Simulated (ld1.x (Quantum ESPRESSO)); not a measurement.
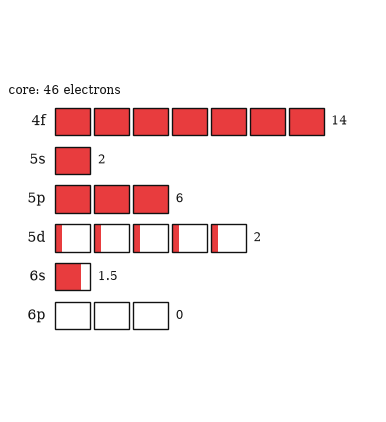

The valence shells of the reference configuration: a box for each of the 2l + 1 orbitals, shaded by the share of the shell that is filled, with the electron count at the right.

## Pseudopotential generation: Hf (part 1 of 2)

Hafnium (Hf, Z = 72), core [Kr] 4d10, reference valence 4f14 5s2 5p6 5d2 6s1.5 6p0 (an ion of charge +0.5), valence charge 26. Computed at this level: ultrasoft potential, PBE, fully relativistic, made with ld1.x (Quantum ESPRESSO) 7.5.

Input:
```
 &input
   title='Hf', zed=72., rel=2, dft='PBE', iswitch=3,
   config='[Xe] 4f14 5d2 6s1.5 6p0', rel_dist='average',
   nld=7, rlderiv=3.25, eminld=-7.0, emaxld=5.0, deld=0.02
 /
 &inputp
   pseudotype=3, tm=.true., lloc=-1, rcloc=1.85,
   nlcc=.false.,
   which_augfun='PSQ', rmatch_augfun_nc=.true.,
   file_pseudopw='Hf.UPF', file_wfcaegen='ae.wfc', file_wfcncgen='nc.wfc', file_beta='beta', file_chi='chi', file_wfcusgen='us.wfc'
 /
8
5S  1  0   2.00   0.00  1.55  1.70  0.0
6S  2  0   1.50   0.00  1.55  1.70  0.0
5P  2  1   6.00   0.00  1.52  1.62  0.0
6P  3  1   0.00   0.00  1.52  1.62  0.0
5D  3  2   2.00   0.00  2.45  3.00  0.0
5D  3  2   0.00   1.85  2.45  3.00  0.0
4F  4  3  14.00   0.00  0.85  1.10  0.0
4F  4  3   0.00   1.75  0.85  1.10  0.0
 &test
   configts(1)='4f14 5s2 5p6 5d2 6s1.5 6p0'
 /
```

Input of the test run:
```
 &input
   title='Hf', zed=72., rel=2, dft='PBE', iswitch=2,
   config='[Xe] 4f14 5d2 6s1.5 6p0', rel_dist='average'
 /
 &test
   file_pseudo='Hf.UPF', nconf=8,
   configts(1)='4f14 5s2 5p6 5d2 6s1.5 6p0',
   configts(2)='4f14 5s2 5p6 5d2 6s2 6p0',
   configts(3)='4f14 5s2 5p6 5d2 6s1 6p0',
   configts(4)='4f14 5s2 5p6 5d2 6s0 6p0',
   configts(5)='4f14 5s2 5p6 5d1 6s2 6p1',
   configts(6)='4f13 5s2 5p6 5d3 6s1 6p0',
   configts(7)='4f14 5s2 5p6 5d1 6s0 6p0',
   configts(8)='4f14 5s2 5p6 5d2 6s0 6p1'
 /
```

Hardware: 1 CPU thread, shared host.

Launched with:
```bash
ld1.x < Hf.in > Hf.out
```

Output:
```
     Program LD1 v.7.5
     --------------------------- All-electron run ----------------------------

     Hf
     dirac relativistic calculation

     atomic number is 72.00
     dft =PBE   lsd =0 sic =0 latt =0  beta=0.20 tr2=1.0E-14
     Exchange-correlation= PBE
                           (   1   4   3   4   0   0   0)
     mesh =1271 r(mesh) =  99.31870 a.u. xmin = -7.00 dx = 0.01250
     1 Ry =  13.60569312 eV, c = 137.03599908

     n l j   nl                  e(Ry)          e(Ha)          e(eV)
     Spin orbit split results
     1 0 0.5 1S 1( 2.00)     -4792.4470     -2396.2235    -65204.5633
     2 0 0.5 2S 1( 2.00)      -819.2564      -409.6282    -11146.5508
     2 1 0.5 2P 1( 2.00)      -782.3841      -391.1920    -10644.8779
     2 1 1.5 2P 1( 4.00)      -694.7768      -347.3884     -9452.9196
     3 0 0.5 3S 1( 2.00)      -186.8459       -93.4230     -2542.1682
     3 1 0.5 3P 1( 2.00)      -170.5167       -85.2583     -2319.9975
     3 1 1.5 3P 1( 4.00)      -151.7418       -75.8709     -2064.5527
     4 0 0.5 4S 1( 2.00)       -37.8351       -18.9176      -514.7729
     4 1 0.5 4P 1( 2.00)       -31.1475       -15.5737      -423.7832
     4 1 1.5 4P 1( 4.00)       -26.8515       -13.4258      -365.3337
     3 2 1.5 3D 1( 4.00)      -124.1379       -62.0689     -1688.9822
     3 2 2.5 3D 1( 6.00)      -120.0437       -60.0219     -1633.2782
     5 0 0.5 5S 1( 2.00)        -5.1561        -2.5781       -70.1523
     5 1 0.5 5P 1( 2.00)        -3.2664        -1.6332       -44.4420
     5 1 1.5 5P 1( 4.00)        -2.6958        -1.3479       -36.6785
     4 2 1.5 4D 1( 4.00)       -15.8702        -7.9351      -215.9249
     4 2 2.5 4D 1( 6.00)       -15.0836        -7.5418      -205.2224
     4 3 2.5 4F 1( 6.00)        -1.5468        -0.7734       -21.0459
     4 3 3.5 4F 1( 8.00)        -1.4187        -0.7093       -19.3021
     5 2 1.5 5D 1( 0.80)        -0.4484        -0.2242        -6.1011
     5 2 2.5 5D 1( 1.20)        -0.4132        -0.2066        -5.6217
     6 0 0.5 6S 1( 1.50)        -0.5842        -0.2921        -7.9487
     6 1 0.5 6P 1( 0.00)        -0.3046        -0.1523        -4.1445
     6 1 1.5 6P 1( 0.00)        -0.2671        -0.1335        -3.6339
     Averaged results
     1 0     1S 1( 2.00)     -4792.4470     -2396.2235    -65204.5633
     2 0     2S 1( 2.00)      -819.2564      -409.6282    -11146.5508
     2 1     2P 1( 6.00)      -723.9792      -361.9896     -9850.2390
     3 0     3S 1( 2.00)      -186.8459       -93.4230     -2542.1682
     3 1     3P 1( 6.00)      -158.0001       -79.0001     -2149.7010
     4 0     4S 1( 2.00)       -37.8351       -18.9176      -514.7729
     4 1     4P 1( 6.00)       -28.2835       -14.1418      -384.8169
     3 2     3D 1(10.00)      -121.6814       -60.8407     -1655.5598
     5 0     5S 1( 2.00)        -5.1561        -2.5781       -70.1523
     5 1     5P 1( 6.00)        -2.8860        -1.4430       -39.2663
     4 2     4D 1(10.00)       -15.3982        -7.6991      -209.5034
     4 3     4F 1(14.00)        -1.4736        -0.7368       -20.0494
     5 2     5D 1( 2.00)        -0.4273        -0.2136        -5.8135
     6 0     6S 1( 1.50)        -0.5842        -0.2921        -7.9487
     6 1     6P 1( 0.00)        -0.2796        -0.1398        -3.8041

     final scf error:  7.6E-15 reached in  36 iterations

     Etot =  -30195.141557 Ry,  -15097.570779 Ha, -410825.829831 eV

     Ekin =   33783.864576 Ry,   16891.932288 Ha,  459652.893933 eV
     Encl =  -75190.553165 Ry,  -37595.276583 Ha,-1023019.592112 eV
     Eh   =   11830.778703 Ry,    5915.389352 Ha,  160965.944440 eV
     Exc  =    -619.231671 Ry,    -309.615836 Ha,   -8425.076093 eV

     normalization and overlap integrals

     s(1S/1S) =  1.000000  <r> =   0.0190  <r2> =    0.0005  r(max) =   0.0120
     s(2S/2S) =  1.000000  <r> =   0.0798  <r2> =    0.0076  r(max) =   0.0679
     s(2P/2P) =  1.000000  <r> =   0.0661  <r2> =    0.0054  r(max) =   0.0516
     s(2P/2P) =  1.000000  <r> =   0.0738  <r2> =    0.0066  r(max) =   0.0577
     s(3S/3S) =  1.000000  <r> =   0.2081  <r2> =    0.0497  r(max) =   0.1917
     s(3P/3P) =  1.000000  <r> =   0.1981  <r2> =    0.0457  r(max) =   0.1801
     s(3P/3P) =  1.000000  <r> =   0.2125  <r2> =    0.0524  r(max) =   0.1941
     s(4S/4S) =  1.000000  <r> =   0.4681  <r2> =    0.2477  r(max) =   0.4375
     s(4P/4P) =  1.000000  <r> =   0.4746  <r2> =    0.2567  r(max) =   0.4375
     s(4P/4P) =  1.000000  <r> =   0.5075  <r2> =    0.2932  r(max) =   0.4657
     s(3D/3D) =  1.000000  <r> =   0.1863  <r2> =    0.0408  r(max) =   0.1531
     s(3D/3D) =  1.000000  <r> =   0.1908  <r2> =    0.0426  r(max) =   0.1570
     s(5S/5S) =  1.000000  <r> =   1.1360  <r2> =    1.4529  r(max) =   1.0109
     s(5P/5P) =  1.000000  <r> =   1.2668  <r2> =    1.8246  r(max) =   1.1033
     s(5P/5P) =  1.000000  <r> =   1.3769  <r2> =    2.1584  r(max) =   1.1893
     s(4D/4D) =  1.000000  <r> =   0.5285  <r2> =    0.3244  r(max) =   0.4657
     s(4D/4D) =  1.000000  <r> =   0.5400  <r2> =    0.3385  r(max) =   0.4775
     s(4F/4F) =  1.000000  <r> =   0.6707  <r2> =    0.5826  r(max) =   0.4542
     s(4F/4F) =  1.000000  <r> =   0.6836  <r2> =    0.6077  r(max) =   0.4599
     s(5D/5D) =  1.000000  <r> =   2.3219  <r2> =    6.6041  r(max) =   1.6460
     s(5D/5D) =  1.000000  <r> =   2.4245  <r2> =    7.2159  r(max) =   1.7089
     s(6S/6S) =  1.000000  <r> =   3.3191  <r2> =   12.4842  r(max) =   2.8529
     s(6P/6P) =  1.000000  <r> =   4.3040  <r2> =   21.1858  r(max) =   3.5727
     s(6P/6P) =  1.000000  <r> =   4.6617  <r2> =   24.8110  r(max) =   3.8994

     ------------------------ End of All-electron run ------------------------

     --------------------- Generating US pseudopotential ---------------------

      Generating local potential from pseudized AE potential:
      Matching radius rcloc =   1.8500

      Local pseudo, rcloc= 1.865 Estimated cut-off energy=     7.09 Ry

     Fully relativistic calculation: |psi|^2

     Wfc 5S LC norm =  0.99962940 SC norm =  0.00037060 missing  0.00000000

     Wfc 6S LC norm =  0.99995683 SC norm =  0.00004132 missing  0.00000186

     Wfc 5P LC norm =  0.99970332 SC norm =  0.00029667 missing  0.00000001

     Wfc 5P LC norm =  0.99974710 SC norm =  0.00025286 missing  0.00000004

     Wfc 6P LC norm =  0.99997522 SC norm =  0.00002460 missing  0.00000018

     Wfc 6P LC norm =  0.99997861 SC norm =  0.00001834 missing  0.00000305

     Wfc 5D LC norm =  0.99990747 SC norm =  0.00009250 missing  0.00000002

     Wfc 5D LC norm =  0.99991508 SC norm =  0.00008276 missing  0.00000216

     Wfc 4F LC norm =  0.99915610 SC norm =  0.00084390 missing  0.00000000

     Wfc 4F LC norm =  0.99917704 SC norm =  0.00082295 missing  0.00000001
      Wfc-us  5S rcutus= 1.688  Estimated cut-off energy=    18.96 Ry
      Wfc-us  6S rcutus= 1.688  Estimated cut-off energy=    37.28 Ry
      Wfc-us  5P rcutus= 1.605  Estimated cut-off energy=    31.80 Ry
      Wfc-us  5P rcutus= 1.605  Estimated cut-off energy=    31.25 Ry
      Wfc-us  6P rcutus= 1.605  Estimated cut-off energy=    49.25 Ry
      Wfc-us  6P rcutus= 1.605  Estimated cut-off energy=    41.73 Ry
      Wfc-us  5D rcutus= 2.999  Estimated cut-off energy=    12.93 Ry
      Wfc-us  5D rcutus= 2.999  Estimated cut-off energy=    12.88 Ry
      Wfc-us  5D rcutus= 2.999  Estimated cut-off energy=    12.14 Ry
      Wfc-us  5D rcutus= 2.999  Estimated cut-off energy=    12.00 Ry
      Wfc-us  4F rcutus= 1.103  Estimated cut-off energy=   131.29 Ry
      Wfc-us  4F rcutus= 1.103  Estimated cut-off energy=   131.12 Ry
      Wfc-us  4F rcutus= 1.103  Estimated cut-off energy=   217.40 Ry
      Wfc-us  4F rcutus= 1.103  Estimated cut-off energy=   215.52 Ry

     Q pseudized with Bessel functions
     Expected ecutrho=     782.5864 due to l1=  3   l2=  3

     ------------------- End of pseudopotential generation -------------------

     --------------------------- All-electron run ----------------------------

     Hf
     dirac relativistic calculation

     atomic number is 72.00
     dft =PBE   lsd =0 sic =0 latt =0  beta=0.20 tr2=1.0E-14
     Exchange-correlation= PBE
                           (   1   4   3   4   0   0   0)
     mesh =1271 r(mesh) =  99.31870 a.u. xmin = -7.00 dx = 0.01250
     1 Ry =  13.60569312 eV, c = 137.03599908

     n l j   nl                  e(Ry)          e(Ha)          e(eV)
     Spin orbit split results
     1 0 0.5 1S 1( 2.00)     -4792.4470     -2396.2235    -65204.5633
     2 0 0.5 2S 1( 2.00)      -819.2564      -409.6282    -11146.5508
     2 1 0.5 2P 1( 2.00)      -782.3841      -391.1920    -10644.8779
     2 1 1.5 2P 1( 4.00)      -694.7768      -347.3884     -9452.9196
     3 0 0.5 3S 1( 2.00)      -186.8459       -93.4230     -2542.1682
     3 1 0.5 3P 1( 2.00)      -170.5167       -85.2583     -2319.9975
     3 1 1.5 3P 1( 4.00)      -151.7418       -75.8709     -2064.5527
     4 0 0.5 4S 1( 2.00)       -37.8351       -18.9176      -514.7729
     4 1 0.5 4P 1( 2.00)       -31.1475       -15.5737      -423.7832
     4 1 1.5 4P 1( 4.00)       -26.8515       -13.4258      -365.3337
     3 2 1.5 3D 1( 4.00)      -124.1379       -62.0689     -1688.9822
     3 2 2.5 3D 1( 6.00)      -120.0437       -60.0219     -1633.2782
     5 0 0.5 5S 1( 2.00)        -5.1561        -2.5781       -70.1523
     5 1 0.5 5P 1( 2.00)        -3.2664        -1.6332       -44.4420
     5 1 1.5 5P 1( 4.00)        -2.6958        -1.3479       -36.6785
     4 2 1.5 4D 1( 4.00)       -15.8702        -7.9351      -215.9249
     4 2 2.5 4D 1( 6.00)       -15.0836        -7.5418      -205.2224
     4 3 2.5 4F 1( 6.00)        -1.5468        -0.7734       -21.0459
     4 3 3.5 4F 1( 8.00)        -1.4187        -0.7093       -19.3021
     5 2 1.5 5D 1( 0.80)        -0.4484        -0.2242        -6.1011
     5 2 2.5 5D 1( 1.20)        -0.4132        -0.2066        -5.6217
     6 0 0.5 6S 1( 1.50)        -0.5842        -0.2921        -7.9487
     6 1 0.5 6P 1( 0.00)        -0.3046        -0.1523        -4.1445
     6 1 1.5 6P 1( 0.00)        -0.2671        -0.1335        -3.6339
     Averaged results
     1 0     1S 1( 2.00)     -4792.4470     -2396.2235    -65204.5633
     2 0     2S 1( 2.00)      -819.2564      -409.6282    -11146.5508
     2 1     2P 1( 6.00)      -723.9792      -361.9896     -9850.2390
     3 0     3S 1( 2.00)      -186.8459       -93.4230     -2542.1682
     3 1     3P 1( 6.00)      -158.0001       -79.0001     -2149.7010
     4 0     4S 1( 2.00)       -37.8351       -18.9176      -514.7729
     4 1     4P 1( 6.00)       -28.2835       -14.1418      -384.8169
     3 2     3D 1(10.00)      -121.6814       -60.8407     -1655.5598
     5 0     5S 1( 2.00)        -5.1561        -2.5781       -70.1523
     5 1     5P 1( 6.00)        -2.8860        -1.4430       -39.2663
     4 2     4D 1(10.00)       -15.3982        -7.6991      -209.5034
     4 3     4F 1(14.00)        -1.4736        -0.7368       -20.0494
     5 2     5D 1( 2.00)        -0.4273        -0.2136        -5.8135
     6 0     6S 1( 1.50)        -0.5842        -0.2921        -7.9487
     6 1     6P 1( 0.00)        -0.2796        -0.1398        -3.8041

     final scf error:  7.6E-15 reached in  36 iterations

     Etot =  -30195.141557 Ry,  -15097.570779 Ha, -410825.829831 eV

     Ekin =   33783.864576 Ry,   16891.932288 Ha,  459652.893933 eV
     Encl =  -75190.553165 Ry,  -37595.276583 Ha,-1023019.592112 eV
     Eh   =   11830.778703 Ry,    5915.389352 Ha,  160965.944440 eV
     Exc  =    -619.231671 Ry,    -309.615836 Ha,   -8425.076093 eV

     normalization and overlap integrals

     s(1S/1S) =  1.000000  <r> =   0.0190  <r2> =    0.0005  r(max) =   0.0120
     s(2S/2S) =  1.000000  <r> =   0.0798  <r2> =    0.0076  r(max) =   0.0679
     s(2P/2P) =  1.000000  <r> =   0.0661  <r2> =    0.0054  r(max) =   0.0516
     s(2P/2P) =  1.000000  <r> =   0.0738  <r2> =    0.0066  r(max) =   0.0577
     s(3S/3S) =  1.000000  <r> =   0.2081  <r2> =    0.0497  r(max) =   0.1917
     s(3P/3P) =  1.000000  <r> =   0.1981  <r2> =    0.0457  r(max) =   0.1801
     s(3P/3P) =  1.000000  <r> =   0.2125  <r2> =    0.0524  r(max) =   0.1941
     s(4S/4S) =  1.000000  <r> =   0.4681  <r2> =    0.2477  r(max) =   0.4375
     s(4P/4P) =  1.000000  <r> =   0.4746  <r2> =    0.2567  r(max) =   0.4375
     s(4P/4P) =  1.000000  <r> =   0.5075  <r2> =    0.2932  r(max) =   0.4657
     s(3D/3D) =  1.000000  <r> =   0.1863  <r2> =    0.0408  r(max) =   0.1531
     s(3D/3D) =  1.000000  <r> =   0.1908  <r2> =    0.0426  r(max) =   0.1570
     s(5S/5S) =  1.000000  <r> =   1.1360  <r2> =    1.4529  r(max) =   1.0109
     s(5P/5P) =  1.000000  <r> =   1.2668  <r2> =    1.8246  r(max) =   1.1033
     s(5P/5P) =  1.000000  <r> =   1.3769  <r2> =    2.1584  r(max) =   1.1893
     s(4D/4D) =  1.000000  <r> =   0.5285  <r2> =    0.3244  r(max) =   0.4657
     s(4D/4D) =  1.000000  <r> =   0.5400  <r2> =    0.3385  r(max) =   0.4775
     s(4F/4F) =  1.000000  <r> =   0.6707  <r2> =    0.5826  r(max) =   0.4542
     s(4F/4F) =  1.000000  <r> =   0.6836  <r2> =    0.6077  r(max) =   0.4599
     s(5D/5D) =  1.000000  <r> =   2.3219  <r2> =    6.6041  r(max) =   1.6460
     s(5D/5D) =  1.000000  <r> =   2.4245  <r2> =    7.2159  r(max) =   1.7089
     s(6S/6S) =  1.000000  <r> =   3.3191  <r2> =   12.4842  r(max) =   2.8529
     s(6P/6P) =  1.000000  <r> =   4.3040  <r2> =   21.1858  r(max) =   3.5727
     s(6P/6P) =  1.000000  <r> =   4.6617  <r2> =   24.8110  r(max) =   3.8994

     ------------------------ End of All-electron run ------------------------

     Computing logarithmic derivative in   3.25308
     Computing logarithmic derivative in   3.25308
     Computing the partial wave expansion
     R is outside the sphere for l=    0 j= 0.50
     R is outside the sphere for l=    0 j= 0.50
     R is outside the sphere for l=    1 j= 0.50
     R is outside the sphere for l=    1 j= 0.50
     R is outside the sphere for l=    1 j= 1.50
     R is outside the sphere for l=    1 j= 1.50
     R is outside the sphere for l=    2 j= 1.50
     R is outside the sphere for l=    2 j= 1.50
     R is outside the sphere for l=    2 j= 2.50
     R is outside the sphere for l=    2 j= 2.50
     R is outside the sphere for l=    3 j= 2.50
     R is outside the sphere for l=    3 j= 2.50
     R is outside the sphere for l=    3 j= 3.50
     R is outside the sphere for l=    3 j= 3.50

     ---------------------- Testing the pseudopotential ----------------------

     Hf
     dirac relativistic calculation

     atomic number is 72.00   valence charge is 26.00
     dft =PBE   lsd =0 sic =0 latt =0  beta=0.20 tr2=1.0E-14
     mesh =1271 r(mesh) =  99.31870 xmin = -7.00 dx = 0.01250

     n l  j  nl             e AE (Ry)       e PS (Ry)    De AE-PS (Ry)
     4 3 2.5 4F   1( 6.00)       -1.54684       -1.54684        0.00000
     4 3 3.5 4F   1( 8.00)       -1.41868       -1.41868        0.00000
     1 0 0.5 5S   1( 2.00)       -5.15610       -5.15610       -0.00000
     2 1 0.5 5P   1( 2.00)       -3.26642       -3.26642        0.00000
     2 1 1.5 5P   1( 4.00)       -2.69582       -2.69583        0.00000
     3 2 1.5 5D   1( 0.80)       -0.44842       -0.44842        0.00000
     3 2 2.5 5D   1( 1.20)       -0.41319       -0.41319        0.00000
     2 0 0.5 6S   1( 1.50)       -0.58422       -0.58421       -0.00000
     3 1 0.5 6P   1( 0.00)       -0.30462       -0.30461       -0.00001
     3 1 1.5 6P   1( 0.00)       -0.26708       -0.26708       -0.00000

     eps = 9.1E-15  iter =  5

     Etot =  -30195.141557 Ry,  -15097.570779 Ha, -410825.829831 eV
     Etotps =  -605.424710 Ry,    -302.712355 Ha,   -8237.222816 eV

     Ekin =     168.432922 Ry,      84.216461 Ha,    2291.646642 eV
     Encl =   -1295.276289 Ry,    -647.638144 Ha,  -17623.131697 eV
     Ehrt =     570.802617 Ry,     285.401308 Ha,    7766.165235 eV
     Ecxc =     -49.826866 Ry,     -24.913433 Ha,    -677.929046 eV
     Epseu=       0.442906 Ry,       0.221453 Ha,       6.026049 eV

     ---------------------- End of pseudopotential test ----------------------
```

Output of the test run (extracts):
```
     ---------------------- Testing the pseudopotential ----------------------

     Hf
     dirac relativistic calculation

     atomic number is 72.00   valence charge is 26.00
     dft =PBE   lsd =0 sic =0 latt =0  beta=0.20 tr2=1.0E-14
     mesh =1271 r(mesh) =  99.31870 xmin = -7.00 dx = 0.01250

     n l  j  nl             e AE (Ry)       e PS (Ry)    De AE-PS (Ry)
     4 3 2.5 4F   1( 6.00)       -1.54684       -1.54684        0.00000
     4 3 3.5 4F   1( 8.00)       -1.41868       -1.41868        0.00000
     1 0 0.5 5S   1( 2.00)       -5.15610       -5.15610       -0.00000
     2 1 0.5 5P   1( 2.00)       -3.26642       -3.26642        0.00000
     2 1 1.5 5P   1( 4.00)       -2.69582       -2.69583        0.00000
     3 2 1.5 5D   1( 0.80)       -0.44842       -0.44842        0.00000
     3 2 2.5 5D   1( 1.20)       -0.41319       -0.41319        0.00000
     2 0 0.5 6S   1( 1.50)       -0.58422       -0.58421       -0.00000
     3 1 0.5 6P   1( 0.00)       -0.30462       -0.30461       -0.00001
     3 1 1.5 6P   1( 0.00)       -0.26708       -0.26708       -0.00000

     eps = 9.1E-15  iter =  5

     Etot =  -30195.141557 Ry,  -15097.570779 Ha, -410825.829830 eV
     Etotps =  -605.424710 Ry,    -302.712355 Ha,   -8237.222816 eV

     Ekin =     168.432922 Ry,      84.216461 Ha,    2291.646642 eV
     Encl =   -1295.276289 Ry,    -647.638144 Ha,  -17623.131697 eV
     Ehrt =     570.802617 Ry,     285.401308 Ha,    7766.165235 eV
     Ecxc =     -49.826866 Ry,     -24.913433 Ha,    -677.929046 eV
     Epseu=       0.442906 Ry,       0.221453 Ha,       6.026049 eV

     ---------------------- End of pseudopotential test ----------------------

     ---------------------- Testing the pseudopotential ----------------------

     Hf
     dirac relativistic calculation

     atomic number is 72.00   valence charge is 26.00
     dft =PBE   lsd =0 sic =0 latt =0  beta=0.20 tr2=1.0E-14
     mesh =1271 r(mesh) =  99.31870 xmin = -7.00 dx = 0.01250

     n l  j  nl             e AE (Ry)       e PS (Ry)    De AE-PS (Ry)
     4 3 2.5 4F   1( 6.00)       -1.30502       -1.30414       -0.00088
     4 3 3.5 4F   1( 8.00)       -1.17686       -1.17601       -0.00085
     1 0 0.5 5S   1( 2.00)       -4.91430       -4.91439        0.00009
     2 1 0.5 5P   1( 2.00)       -3.02410       -3.02436        0.00026
     2 1 1.5 5P   1( 4.00)       -2.45318       -2.45347        0.00029
     3 2 1.5 5D   1( 0.80)       -0.21804       -0.21812        0.00009
     3 2 2.5 5D   1( 1.20)       -0.18508       -0.18516        0.00008
     2 0 0.5 6S   1( 2.00)       -0.37561       -0.37557       -0.00004
     3 1 0.5 6P   1( 0.00)       -0.12351       -0.12361        0.00010
     3 1 1.5 6P   1( 0.00)       -0.09523       -0.09528        0.00005

     eps = 3.8E-15  iter = 14

     Etot =  -30195.380863 Ry,  -15097.690431 Ha, -410829.085752 eV
     Etotps =  -605.664008 Ry,    -302.832004 Ha,   -8240.478623 eV
     dEtot_ae =      -0.239306 Ry
     dEtot_ps =      -0.239297 Ry,   Delta E=      -0.000008 Ry

     Ekin =     168.716216 Ry,      84.358108 Ha,    2295.501057 eV
     Encl =   -1301.558402 Ry,    -650.779201 Ha,  -17708.604198 eV
     Ehrt =     577.008805 Ry,     288.504403 Ha,    7850.604733 eV
     Ecxc =     -49.984174 Ry,     -24.992087 Ha,    -680.069337 eV
     Epseu=       0.153548 Ry,       0.076774 Ha,       2.089122 eV

     ---------------------- End of pseudopotential test ----------------------
```

(Continued in part 2.) Outcome of the run: generated, but the overlap operator is not positive, so unusable; the Bessel test doesn't meet the 5d5/2 level.

Time and hardware: the calculation behind this needed 4.7 s of wall time on one thread (processor not recorded).
